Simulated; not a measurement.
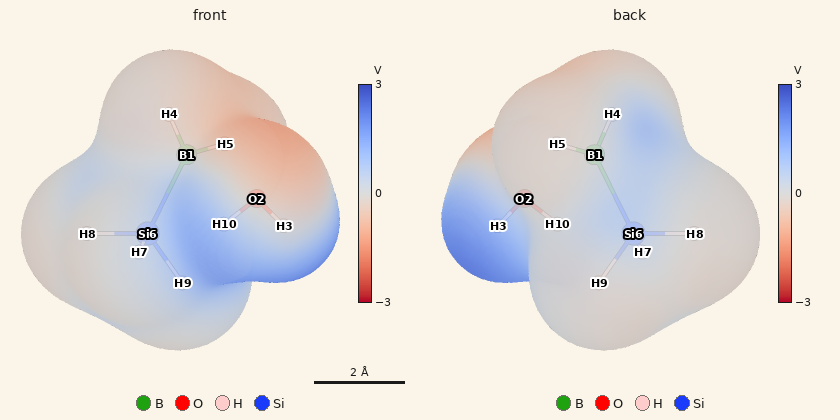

Figure 1: BH5Si···H2O. The molecular electrostatic potential painted on the density surface at 0.001 e/bohr³, seen from the front and from behind; red is negative and blue positive.

Not at a stationary point (largest force 0.9 eV/Å).

The calculation used RKS B3LYP/def2-SVP.

```yaml
atoms:
  - { symbol: B, position_ang: [0.1144, 0.4358, -0.3465] }
  - { symbol: O, position_ang: [-0.2701, -0.3298, 2.1027] }
  - { symbol: H, position_ang: [-1.1983, -0.1432, 2.3078] }
  - { symbol: H, position_ang: [1.1552, -0.1603, -0.4680] }
  - { symbol: H, position_ang: [-0.8794, -0.0607, -0.8172] }
  - { symbol: Si, position_ang: [0.1041, 2.2467, 0.4360] }
  - { symbol: H, position_ang: [0.9427, 2.2893, 1.6857] }
  - { symbol: H, position_ang: [0.6817, 3.2746, -0.4897] }
  - { symbol: H, position_ang: [-1.2513, 2.7333, 0.8426] }
  - { symbol: H, position_ang: [0.2135, 0.4691, 2.4195] }
```

**Describe the electrostatic potential map.**

The most negative region (about −1.2 V) lies over O2, the most positive (about +2.1 V) over H3. O2 is a likely acceptor of a hydrogen bond.

The B3LYP/def2-SVP relaxation behind this (10 atoms in its input) took 16 s of wall time on 2 threads of Arm Neoverse V2, with a peak memory of 0.14 GiB. Launch command: `dft run input.yaml --threads 2 --pin off --max-ram 3072MiB --backend cpu --events-out ev --progress --plain --runs-dir out`. The host was shared with other jobs. The program was a development build.
